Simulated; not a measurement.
# SrBe8C4: a trial structure relaxed

The task: take a trial cell of SrBe8C4 to zero force and stress.

Computed with an electronic-structure code (DFT PBE, scalar-relativistic, plane waves, PAW, unless a step's input says otherwise).

## 1. The system as given

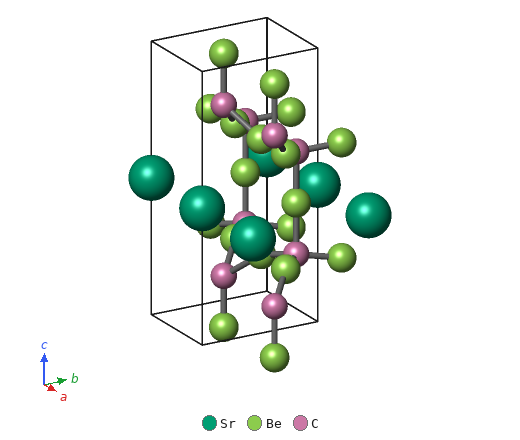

The starting structure, seen slightly off an axis (strontium teal, beryllium green, carbon pink). 2×1×1 cells are drawn. Atoms on the faces are drawn again on the opposite ones.

As a file:

```
Sr Be C
1.0
     5.39345    0.00000    0.00000
    -2.69672    4.67086    0.00000
     0.00000    0.00000    8.80747
Sr Be C
1 8 4
Direct
  0.00000 0.00000 0.50000
  0.01081 0.50540 0.71068
  0.49460 0.50540 0.71068
  0.49460 0.98919 0.71068
  0.33333 0.66667 0.50000
  0.66667 0.33333 0.00000
  0.49460 0.98919 0.28932
  0.49460 0.50540 0.28932
  0.01081 0.50540 0.28932
  0.33333 0.66667 0.68750
  0.66667 0.33333 0.18750
  0.66667 0.33333 0.81250
  0.33333 0.66667 0.31250
```

A structure generator made this guess: 4-connected net, bridging atoms on its edges, bridges bent, guests in its cages (P-6m2, No. 187). Lengths come from tabulated atomic sizes and are only a guess.

## 2. Probe: one point on a coarse mesh

input.yaml reads:

```yaml
crystal:
  lattice:
    - [5.39344972, 0.0, 0.0]
    - [-2.69672486, 4.67086447, 0.0]
    - [0.0, 0.0, 8.80746699]
  atoms:
    - { symbol: Sr, position: [0.0, 0.0, 0.5] }
    - { symbol: Be, position: [0.01080973, 0.50540486, 0.71067667] }
    - { symbol: Be, position: [0.49459514, 0.50540486, 0.71067667] }
    - { symbol: Be, position: [0.49459514, 0.98919027, 0.71067667] }
    - { symbol: Be, position: [0.33333333, 0.66666667, 0.5] }
    - { symbol: Be, position: [0.66666667, 0.33333333, 0.0] }
    - { symbol: Be, position: [0.49459514, 0.98919027, 0.28932333] }
    - { symbol: Be, position: [0.49459514, 0.50540486, 0.28932333] }
    - { symbol: Be, position: [0.01080973, 0.50540486, 0.28932333] }
    - { symbol: C, position: [0.33333333, 0.66666667, 0.68749999] }
    - { symbol: C, position: [0.66666667, 0.33333333, 0.18749999] }
    - { symbol: C, position: [0.66666667, 0.33333333, 0.81250001] }
    - { symbol: C, position: [0.33333333, 0.66666667, 0.31250001] }
basis:
  ecutwfc: 420
kpoints:
  mp_grid: { grid: [6, 6, 2] }
hamiltonian:
  xc: pbe
scf:
  occupations: { method: gaussian, width: 0.1 }
  lower_state_search: "off"
output:
  forces: true
  stress: true
  eigenvalues: true
```

Started as:

```console
$ dft run input.yaml --threads 1 --pin off --max-ram 2560MiB --backend cpu --events-out ev --progress --plain --runs-dir out
```

Log, cut to the lines that bear on the results:

```text
[...]
SCF converged after 8 iterations
Free energy (F): -5282.648461 eV
[...]
E sigma→0 (E₀):  -5282.637411 eV
Entropy (-TS):   -0.022101 eV (-1.700 meV/atom)
Fermi energy:    3.458981 eV
[...]
--- Forces (eV/Å), atoms counted from 1 ---
  atom   1  Sr     0.00000000     0.00000000    -0.00000000
  atom   2  Be    -3.87254853    -2.23581694     1.79166594
  atom   3  Be     3.87254853    -2.23581694     1.79166594
  atom   4  Be     0.00000000     4.47163387     1.79166594
  atom   5  Be     0.00000000    -0.00000000     0.00000000
  atom   6  Be     0.00000000     0.00000000    -0.00000000
  atom   7  Be     0.00000000     4.47163387    -1.79166594
  atom   8  Be     3.87254853    -2.23581694    -1.79166594
[...]
--- Stress (GPa, compression-positive) ---
        2.902846       0.000000      -0.000000
       -0.000000       2.902846       0.000000
       -0.000000       0.000000      -1.203489
  P = ⅓ Tr σ = 1.5341 GPa (15.341 kbar)
--- Band table (eV; the first three rows and the last of 14) ---
[...]
```

Run time: 8 s. Hardware: 1 thread of Arm Neoverse V2, shared host; peak memory 0.4 GiB.

Read-out: pressure 1.5 GPa, largest force 4.82 eV/Å, gap on this mesh none (metal). A guess like this is first relaxed loosely on the coarse mesh.

## 3. Spin check on a coarse mesh

input.yaml, as its differences from that of step 2:

```diff
@@ -15,6 +15,6 @@
     - { symbol: Be, position: [0.01080973, 0.50540486, 0.28932333] }
-    - { symbol: C, position: [0.33333333, 0.66666667, 0.68749999] }
-    - { symbol: C, position: [0.66666667, 0.33333333, 0.18749999] }
-    - { symbol: C, position: [0.66666667, 0.33333333, 0.81250001] }
-    - { symbol: C, position: [0.33333333, 0.66666667, 0.31250001] }
+    - { symbol: C, position: [0.33333333, 0.66666667, 0.68749999], spin: 1.0 }
+    - { symbol: C, position: [0.66666667, 0.33333333, 0.18749999], spin: 1.0 }
+    - { symbol: C, position: [0.66666667, 0.33333333, 0.81250001], spin: 1.0 }
+    - { symbol: C, position: [0.33333333, 0.66666667, 0.31250001], spin: 1.0 }
 basis:
@@ -32 +32,4 @@
   eigenvalues: true
+  populations: true
+magnetization:
+  spin_polarized: true
```

Started as:

```console
$ dft run input.yaml --threads 1 --pin off --max-ram 2560MiB --backend cpu --events-out ev --progress --plain --runs-dir out
```

Log, cut to the lines that bear on the results:

```text
[...]
SCF converged after 21 iterations
Magnetization: 0.0000 μB (21.0000 up, 21.0000 down)
Absolute magnetization: 0.0000 μB (∫|ρ↑−ρ↓|, with the PAW one-centre terms)
Spin contamination: 0.0000 ħ² per cell (⟨S²⟩ above its minimum at these occupations)
[...]
Free energy (F): -5282.648461 eV
[...]
E sigma→0 (E₀):  -5282.637410 eV
Entropy (-TS):   -0.022101 eV (-1.700 meV/atom)
Fermi energy:    3.458944 eV
[...]
     0     Sr      8.5004     0.0000
     1     Be      0.6748     0.0000
     2     Be      0.6748     0.0000
     3     Be      0.6748     0.0000
     4     Be      0.6552     0.0000
     5     Be      0.5753    -0.0000
     6     Be      0.6748     0.0000
     7     Be      0.6748     0.0000
     8     Be      0.6748     0.0000
     9      C      6.4787     0.0000
    10      C      6.0638     0.0000
    11      C      6.0638     0.0000
    12      C      6.4787     0.0000
  spilling = 0.074650 (of n_electrons = 42.000000)
```

Wall time 37 s (1 thread of Arm Neoverse V2, shared host); peak memory 0.5 GiB.

By site:

```
atom  Löwdin electrons
 Sr1              8.50
 Be2              0.67
 Be3              0.67
 Be4              0.67
 Be5              0.66
 Be6              0.58
 Be7              0.67
 Be8              0.67
 Be9              0.67
 C10              6.48
 C11              6.06
 C12              6.06
 C13              6.48
```

The Löwdin counts miss 3.14 of the 42 electrons, which the atomic orbitals do not span, so they are no charges.

The same cell is solved with trial moments on C. The largest site moment that stays is 0.00 μB and the cell's total 0.00 μB. The workflow keeps spin only above 0.25 μB on a site, so the next run goes without spin.

[end of part 1 of 4]
